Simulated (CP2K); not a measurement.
# AM1 run of C2H5ClSi (SMILES ClC1C[SiH2]1)

Aim: the energy of C2H5ClSi. 

Program for the calculation: CP2K 2026.2.

1 further run of the same task is left out (set aside as unsound or not needed).

## 1. The system as given

C2H5ClSi has 9 atoms, charge 0, and is taken as a singlet. SMILES: `ClC1C[SiH2]1`. The C2–H5 distance was set to 1.410 Å, away from the relaxed value.

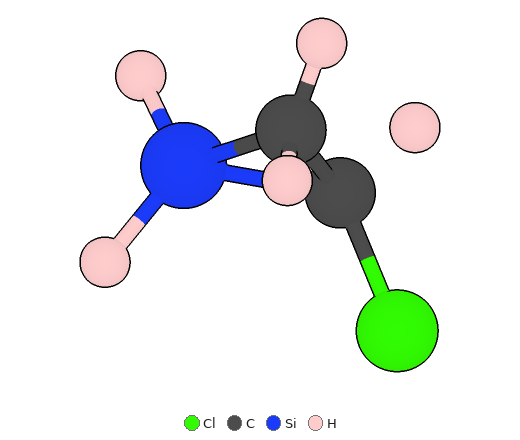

Viewed from a chosen angle; chlorine green, carbon dark grey, silicon blue, hydrogen pink.

## 2. The energy at AM1

Input file molecule.xyz:

```xyz
9

Cl    -0.473113    -0.711503    -2.246921
C     -0.305513     0.078597    -0.682521
C      1.067487     0.010197    -0.006921
Si    -0.280413    -0.870003     0.911279
H     -0.899600     1.356600    -0.714500
H      1.796387    -0.617203    -0.510821
H      1.482787     0.953997     0.331479
H     -0.315713    -2.343003     0.846079
H     -0.886813    -0.263103     2.114679
```

Input file molecule.inp:

```
&GLOBAL
 PROJECT_NAME molecule
 RUN_TYPE ENERGY
 PRINT_LEVEL MEDIUM
&END GLOBAL
&FORCE_EVAL
 METHOD Quickstep
 &DFT
  &QS
   METHOD AM1
   EPS_DEFAULT 1.0E-10
   &SE
    &COULOMB
     CUTOFF [angstrom] 50
     RC_RANGE [angstrom] 0
    &END COULOMB
    &EXCHANGE
     CUTOFF [angstrom] 50
     RC_RANGE [angstrom] 0
    &END EXCHANGE
   &END SE
  &END QS
  &POISSON
   PERIODIC NONE
   POISSON_SOLVER ANALYTIC
  &END POISSON
  # self-consistent field
  &SCF
   SCF_GUESS ATOMIC
   EPS_SCF 1.0E-07
   MAX_SCF 40
   &OT
    MINIMIZER DIIS
    PRECONDITIONER FULL_ALL
   &END OT
   &OUTER_SCF
    EPS_SCF 1.0E-07
    MAX_SCF 5
   &END OUTER_SCF
  &END SCF
  &PRINT
   &MOMENTS
    PERIODIC F
    REFERENCE COM
    MAX_MOMENT 1
   &END MOMENTS
   &MO_CUBES
    NLUMO 5
    NHOMO -1
    WRITE_CUBE F
   &END MO_CUBES
   &HIRSHFELD OFF
   &END HIRSHFELD
  &END PRINT
 &END DFT
 &SUBSYS
  &CELL
   ABC 12.7 13.7 14.4
   PERIODIC NONE
  &END CELL
  &TOPOLOGY
   COORD_FILE_NAME molecule.xyz
   COORD_FILE_FORMAT XYZ
   &CENTER_COORDINATES
   &END CENTER_COORDINATES
  &END TOPOLOGY
 &END SUBSYS
&END FORCE_EVAL
```

Started as:

```sh
OMP_NUM_THREADS=1 cp2k.psmp molecule.inp > molecule.out
```

Output:

```text
CP2K| version string:                                       CP2K version 2026.2
 CP2K| Input file name                                              molecule.inp

 GLOBAL| Basis set file name                                           BASIS_SET
 GLOBAL| Potential file name                                           POTENTIAL
 GLOBAL| Coordinate file name                                       molecule.xyz
 GLOBAL| Method name                                                        CP2K
 GLOBAL| Project name                                                   molecule
 GLOBAL| Run type                                                         ENERGY
 GLOBAL| FFT library                                                       FFTW3
 GLOBAL| Diagonalization library                                       ScaLAPACK
 GLOBAL| Global print level                                               MEDIUM
 GLOBAL| Total number of message passing processes                             1
 GLOBAL| Number of threads for this process                                    1
 GLOBAL| CPU model name                                                  UNKNOWN

 CELL| Volume [angstrom^3]:                                          2505.456000
 CELL| Vector a [angstrom]:      12.700     0.000     0.000   |a| =    12.700000
 CELL| Vector b [angstrom]:       0.000    13.700     0.000   |b| =    13.700000
 CELL| Vector c [angstrom]:       0.000     0.000    14.400   |c| =    14.400000
 CELL| Angle (b,c), alpha [degree]:                                    90.000000
 CELL| Angle (a,c), beta  [degree]:                                    90.000000
 CELL| Angle (a,b), gamma [degree]:                                    90.000000
 CELL| Numerically orthorhombic:                                             YES
 CELL| Periodicity                                                          NONE

 GENERATE|  Preliminary Number of Bonds generated:                             0
 GENERATE|  Achieved consistency in connectivity generation.

                                   2008 - 2015

 SEMIEMPIRICAL|                             Coulomb Integral cutoff/taper values
 SEMIEMPIRICAL| Cutoff [a.u.]                                             94.486
 SEMIEMPIRICAL| Taper  [a.u.]                                             94.486
 SEMIEMPIRICAL| Range  [a.u.]                                              0.000

 SEMIEMPIRICAL|                            Exchange Integral cutoff/taper values
 SEMIEMPIRICAL| Cutoff [a.u.]                                             94.486
 SEMIEMPIRICAL| Taper  [a.u.]                                             94.486
 SEMIEMPIRICAL| Range  [a.u.]                                              0.000

 ATOMIC KIND INFORMATION

  1. Atomic kind: Cl                                    Number of atoms:       1

     Orbital Basis Set                                           Chlorine_STO-6G

       Number of orbital shell sets:                                           2
       Number of orbital shells:                                               2
       Number of primitive Cartesian functions:                               12
       Number of Cartesian basis functions:                                    4
       Number of spherical basis functions:                                    4
       Norm type:                                                              2

     AE Potential information for                                       Chlorine
       Gaussian exponent of the core charge distribution:               2.040608
       Electronic configuration (s p d ...):                       2   5   0   0

  2. Atomic kind: C                                     Number of atoms:       2

     Orbital Basis Set                                             Carbon_STO-6G

       Number of orbital shell sets:                                           2
       Number of orbital shells:                                               2
       Number of primitive Cartesian functions:                               12
       Number of Cartesian basis functions:                                    4
       Number of spherical basis functions:                                    4
       Norm type:                                                              2

     AE Potential information for                                         Carbon
       Gaussian exponent of the core charge distribution:               3.373250
       Electronic configuration (s p d ...):                       2   2   0   0

  3. Atomic kind: Si                                    Number of atoms:       1

     Orbital Basis Set                                            Silicon_STO-6G

       Number of orbital shell sets:                                           2
       Number of orbital shells:                                               2
       Number of primitive Cartesian functions:                               12
       Number of Cartesian basis functions:                                    4
       Number of spherical basis functions:                                    4
       Norm type:                                                              2

     AE Potential information for                                        Silicon
       Gaussian exponent of the core charge distribution:               1.623245
       Electronic configuration (s p d ...):                       2   2   0   0

  4. Atomic kind: H                                     Number of atoms:       5

     Orbital Basis Set                                           Hydrogen_STO-6G

       Number of orbital shell sets:                                           1
       Number of orbital shells:                                               1
       Number of primitive Cartesian functions:                                6
       Number of Cartesian basis functions:                                    1
       Number of spherical basis functions:                                    1
       Norm type:                                                              2

     AE Potential information for                                       Hydrogen
       Gaussian exponent of the core charge distribution:              12.500000
       Electronic configuration (s p d ...):                       1   0   0   0

 MOLECULE KIND INFORMATION

 All atoms are their own molecule, skipping detailed information

 TOTAL NUMBERS AND MAXIMUM NUMBERS

  Total number of            - Atomic kinds:                                   4
                             - Atoms:                                          9
                             - Shell sets:                                    13
                             - Shells:                                        13
                             - Primitive Cartesian functions:                 78
                             - Cartesian basis functions:                     21
                             - Spherical basis functions:                     21

  Maximum angular momentum of the orbital basis functions:                     1

 MODULE QUICKSTEP: ATOMIC COORDINATES IN ANGSTROM

   Atom Kind Element         X             Y             Z       Z(eff)     Mass
      1    1 Cl   17      5.428493      6.631698      5.019200   7.0000  35.4530
      2    2 C     6      5.596093      7.421798      6.583600   4.0000  12.0107
      3    2 C     6      6.969093      7.353398      7.259200   4.0000  12.0107
[... 5 lines of this table left out ...]
      9    4 H     1      5.014793      7.080099      9.380800   1.0000   1.0079

 SCF PARAMETERS         Density guess:                                    ATOMIC
                        --------------------------------------------------------
                        max_scf:                                              40
                        max_scf_history:                                       0
                        max_diis:                                              4
                        --------------------------------------------------------
                        eps_scf:                                        1.00E-07
                        eps_scf_history:                                0.00E+00
                        eps_diis:                                       0.00E+00
                        eps_eigval:                                     1.00E-05
                        --------------------------------------------------------
                        level_shift [a.u.]:                             0.000000
                        --------------------------------------------------------
                        Outer loop SCF in use
                        No variables optimised in outer loop
                        eps_scf                                         1.00E-07
                        max_scf                                                5
                        No outer loop optimization
                        step_size                                       5.00E-01

 PW_GRID| Information for grid number                                          1
 PW_GRID| Cutoff [a.u.]                                                      1.0
 PW_GRID| spherical cutoff:                                                   NO
 PW_GRID|   Bounds   1             -6       5                Points:          12
 PW_GRID|   Bounds   2             -6       5                Points:          12
 PW_GRID|   Bounds   3             -7       7                Points:          15
 PW_GRID| Volume element (a.u.^3)   7.828         Volume (a.u.^3)     16907.6554
 PW_GRID| Grid span                                                    FULLSPACE

 POISSON| Solver                                                        ANALYTIC
 POISSON| Periodicity                                                       NONE

 Extrapolation method: initial_guess

 Number of electrons:                                                         24
 Number of occupied orbitals:                                                 12
 Number of molecular orbitals:                                                12

 Number of orbital functions:                                                 21
 Number of independent orbital functions:                                     21

 SCF WAVEFUNCTION OPTIMIZATION

  ----------------------------------- OT ---------------------------------------
  Minimizer      : DIIS                : direct inversion
                                         in the iterative subspace
                                         using   7 DIIS vectors
                                         safer DIIS on
  Preconditioner : FULL_ALL            : diagonalization, state selective
  Precond_solver : DEFAULT
  stepsize       :    0.15000000                  energy_gap     :    0.08000000
  eps_taylor     :   0.10000E-15                  max_taylor     :             4
  ----------------------------------- OT ---------------------------------------

  Step     Update method      Time    Convergence         Total energy    Change
  ------------------------------------------------------------------------------
     1 OT DIIS     0.15E+00    0.0     0.43889832       -24.6597100017 -2.47E+01
     2 OT DIIS     0.15E+00    0.0     0.32964285       -25.8654132025 -1.21E+00
     3 OT DIIS     0.15E+00    0.0     0.18094625       -27.3110556173 -1.45E+00
[... 36 lines of this table left out ...]
    40 OT DIIS     0.15E+00    0.0     0.00040306       -28.6841656252 -1.00E-05

  Leaving inner SCF loop after reaching    40 steps.

  Core-core repulsion energy [eV]:                           1353.47590203632808
  Core Hamiltonian energy [eV]:                             -1223.76790138407796
  Two-electron integral energy [eV]:                        -1820.48768417009205
  Electronic energy [eV]:                                   -2134.01174346912376

  Total energy [eV]:                                         -780.53584143279602

  Atomic reference energy [eV]:                               781.88902044144629
  Heat of formation [kcal/mol]:                                31.20505172647394

  outer SCF iter =    1 RMS gradient =   0.40E-03 energy =        -28.6841656252

  ----------------------------------- OT ---------------------------------------
  Minimizer      : DIIS                : direct inversion
                                         in the iterative subspace
                                         using   7 DIIS vectors
                                         safer DIIS on
  Preconditioner : FULL_ALL            : diagonalization, state selective
  Precond_solver : DEFAULT
  stepsize       :    0.15000000                  energy_gap     :    0.08000000
  eps_taylor     :   0.10000E-15                  max_taylor     :             4
  ----------------------------------- OT ---------------------------------------

  Step     Update method      Time    Convergence         Total energy    Change
  ------------------------------------------------------------------------------
     1 OT DIIS     0.15E+00    0.0     0.00082272       -28.6841749407 -9.32E-06
     2 OT DIIS     0.15E+00    0.0     0.00052781       -28.6841958852 -2.09E-05
     3 OT DIIS     0.15E+00    0.0     0.00011160       -28.6842110040 -1.51E-05
[... 5 lines of this table left out ...]
     9 OT DIIS     0.15E+00    0.0     0.00000007       -28.6842118416 -4.54E-12

  *** SCF run converged in     9 steps ***

  Core-core repulsion energy [eV]:                           1353.47590203632808
  Core Hamiltonian energy [eV]:                             -1223.76560523830858
  Two-electron integral energy [eV]:                        -1820.49479168524522
  Electronic energy [eV]:                                   -2134.01300108093119

  Total energy [eV]:                                         -780.53709904460322

  Atomic reference energy [eV]:                               781.88902044144629
  Heat of formation [kcal/mol]:                                31.17605050694126

  outer SCF iter =    2 RMS gradient =   0.73E-07 energy =        -28.6842118416
  outer SCF loop converged in   2 iterations or   49 steps

 POPULATION ANALYSIS

  # Atom   Element   Kind        Atomic population                    Net charge
       1      Cl        1                 7.083287                     -0.083287
       2      C         2                 4.348283                     -0.348283
       3      C         2                 4.425400                     -0.425400
[... 5 lines of this table left out ...]
       9      H         4                 1.143847                     -0.143847
 # Total charge                          24.000000                      0.000000

 SE_DIPOLE| Dipole type                                             non-periodic
 SE_DIPOLE| Moment [a.u.]          -0.03306393      -0.16648169      -0.71307789
 SE_DIPOLE| Moment [Debye]         -0.08404011      -0.42315420      -1.81246303
 SE_DIPOLE| Derivative [a.u.]       0.00000000       0.00000000       0.00000000

 *** WARNING in qs_scf_post_se.F:140 :: Printing of MO cube files not ***
 *** implemented for Semi-Empirical method.                           ***

 ENERGY| Total FORCE_EVAL ( QS ) energy [hartree]            -28.684211841601766

 MEMORY| Estimated peak process memory [MiB]                                 148

 -------------------------------------------------------------------------------
 ----                             MULTIGRID INFO                            ----
 -------------------------------------------------------------------------------
 total grid count     :          1806              cutoff [a.u.]            1.00

 -------------------------------------------------------------------------------
 -                                                                             -
 -                                T I M I N G                                  -
 -                                                                             -
 -------------------------------------------------------------------------------
 SUBROUTINE                       CALLS  ASD         SELF TIME        TOTAL TIME
                                MAXIMUM       AVERAGE  MAXIMUM  AVERAGE  MAXIMUM
 CP2K                                 1  1.0    0.002    0.002    0.295    0.295
 qs_energies                          1  2.0    0.000    0.000    0.288    0.288
 scf_env_do_scf                       1  3.0    0.000    0.000    0.286    0.286
 scf_env_do_scf_inner_loop           49  4.0    0.002    0.002    0.279    0.279
 qs_scf_new_mos                      49  5.0    0.000    0.000    0.253    0.253
 qs_scf_loop_do_ot                   49  6.0    0.000    0.000    0.253    0.253
 ot_scf_mini                         49  7.0    0.000    0.000    0.241    0.241
 dbcsr_multiply_generic            1062 10.3    0.014    0.014    0.218    0.218
 ot_mini                             49  8.0    0.000    0.000    0.167    0.167
 qs_ot_get_derivative                49  9.0    0.000    0.000    0.130    0.130
 make_m2s                          2124 11.3    0.007    0.007    0.094    0.094
 qs_ot_get_derivative_diag           39 10.0    0.000    0.000    0.083    0.083
 multiply_cannon                   1062 11.3    0.035    0.035    0.058    0.058
 qs_ot_get_p                         51  7.9    0.000    0.000    0.054    0.054
 make_images                       2124 12.3    0.018    0.018    0.050    0.050
 -------------------------------------------------------------------------------

 -------------------------------------------------------------------------------
```

Wall time 0.48 s (1 thread of Arm Neoverse V2, shared host).

## 3. What came out

Level: AM1.

| quantity | value |
| --- | --- |
| total energy | -28.68421 Eh |
| dipole moment | 1.86 D |
| heat of formation | 31.2 kcal/mol |
